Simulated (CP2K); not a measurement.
# O 1s spectrum of acetone

Acetone (C₃H₆O) as a free molecule: its O 1s excitations, computed by linear-response time-dependent DFT in CP2K (PBE with 45 % exact exchange, aug-cc-pVDZ basis) at a relaxed geometry; the core level is corrected by the GW2X method. Each line is drawn as a Gaussian of 0.4 eV full width. The dashed line marks the ionisation threshold.

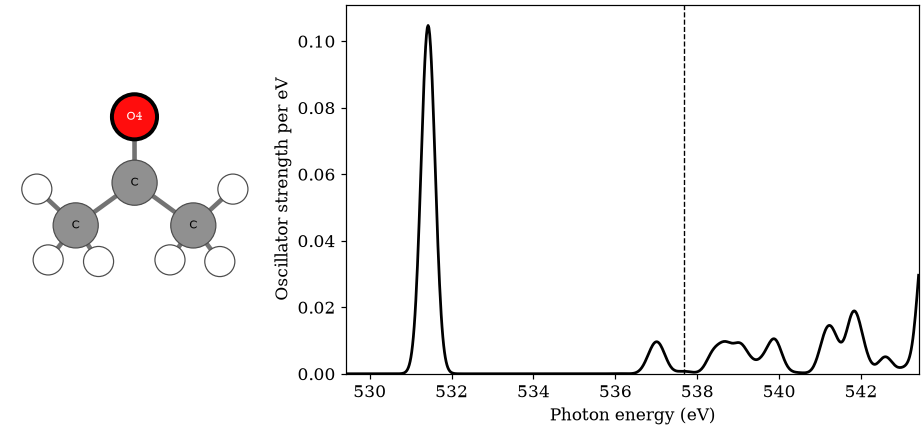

The first maximum lies at 531.4 eV, 6.3 eV below the threshold at 537.7 eV. Vibrations and relativity are left out; lines and thresholds can be off by up to about 3 eV. Past the threshold the finite basis replaces the continuum by separate lines, which shouldn't be read one by one.

The run (CP2K, core-level spectrum, PBEh(45%), all-electron, C3H6O, 10 atoms, basis aug-cc-pVDZ) took 11 s on 4 threads of Arm Neoverse V1, shared host.
